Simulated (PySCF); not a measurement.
## Electronic structure of C8F5N (SMILES N#CC#CC(F)(F)C#CC(F)=C(F)F) in real space

The calculation's input:

```
{"job": {"kind": "nmr", "xc": "PBE0", "basis": "pcSseg-1"}, "charge": 0, "multiplicity": 1}
N      4.982668    -2.224129     0.082188
C      4.135004    -1.482771     0.298969
C      3.125794    -0.599408     0.557901
C      2.227071     0.172703     0.783293
C      1.147689     1.116245     1.064623
F      1.119068     1.425875     2.392390
F      1.365802     2.297871     0.419685
C     -0.122985     0.529307     0.645305
C     -1.191998     0.089597     0.310846
C     -2.395727    -0.509317    -0.109264
F     -2.306555    -1.738041    -0.643573
C     -3.591868     0.081029     0.000519
F     -3.757526     1.285650     0.510643
F     -4.737116    -0.445084    -0.375516
```

Run with:

```sh
OMP_NUM_THREADS=1 python probes_run.py task.json out
```

Geometry: GFN2-xTB.

The calculation used PBE0/pcSseg-1, SCF density, gas phase, non-relativistic (PySCF 2.14.0).

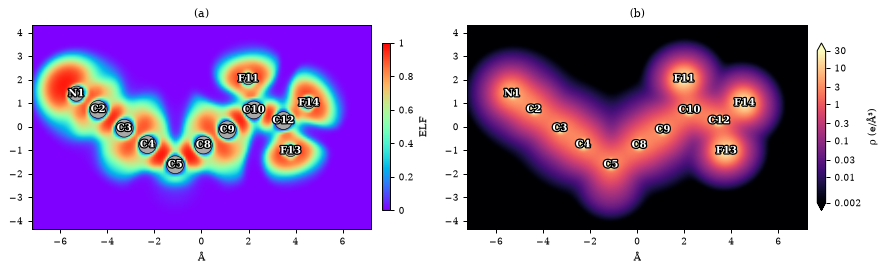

Figure 1. (a) ELF; (b) electron density on the plane of atoms C9, C10 and C12. Grey discs cover the atomic cores in the ELF map.

### Interpret the plot.

- The section cuts through N, C and F sites.
- C–N (1.15 Å): the density is about 3.5 e/Å³ at the midpoint; the ELF peaks at about 0.85 between the atoms: a short, multiple covalent bond.
- C–C (1.20 Å): ρ at the midpoint is about 2.7 e/Å³; the ELF peaks at about 0.85 between the atoms; a multiple bond.
- C–F (1.32 Å): the density is about 2.5 e/Å³ at the midpoint; the ELF peaks at about 0.85 between the atoms (a polar covalent bond).
- C–C (1.34 Å): ρ is about 2.3 e/Å³ halfway; the ELF peaks at about 0.95 between the atoms: a short, multiple covalent bond.
- C–F (1.34 Å): ρ is about 2.3 e/Å³ halfway; the ELF peaks at about 0.85 between the atoms; a polar covalent bond.
- The ELF also peaks beside F13, F14 and N1, away from the bonds: lone-pair regions.

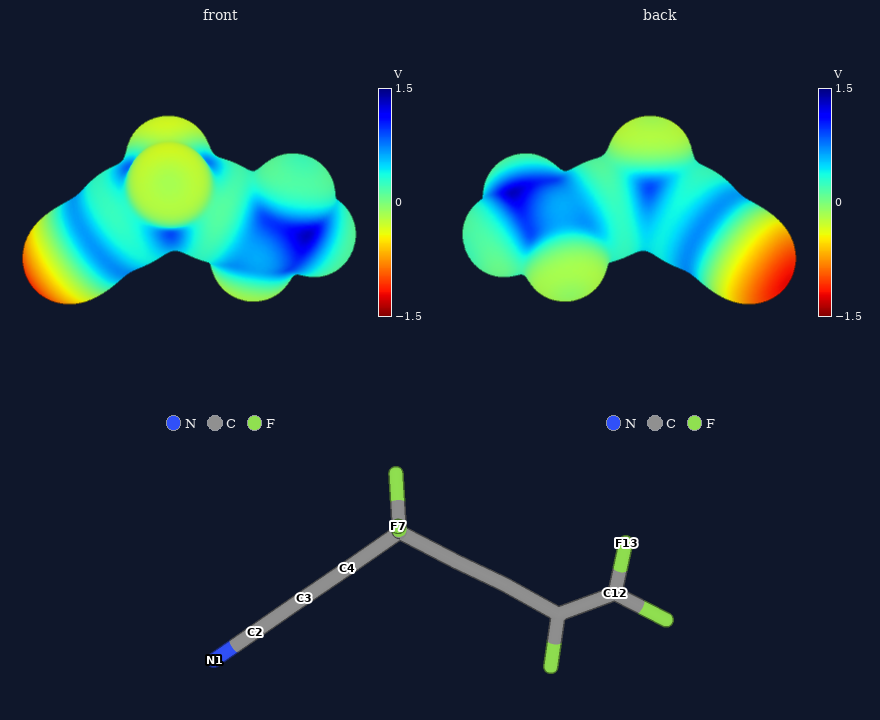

Figure 2. The molecular electrostatic potential painted on the density surface at 0.001 e/bohr³, seen from the front and from behind; the colour scale runs from red (negative) to blue (positive). The bare structure is drawn below in the same view.

### Which sites attract a positive test charge, and which a negative one?

A positive charge is drawn to the negative regions and a negative charge to the positive ones. The most negative region (about −1.2 V, or −28 kcal/mol for a unit charge) lies over N1, the most positive (about +1.2 V, or +28 kcal/mol for a unit charge) over the π face of C12. N1 is a likely acceptor of a hydrogen bond.

Run time: the PBE0/pcSseg-1 NMR shielding run behind this (14 atoms in its input) needed 5.4 min on one thread of Intel Xeon at 2.5 GHz, with a peak memory of 1 GiB. The host was shared with other jobs.
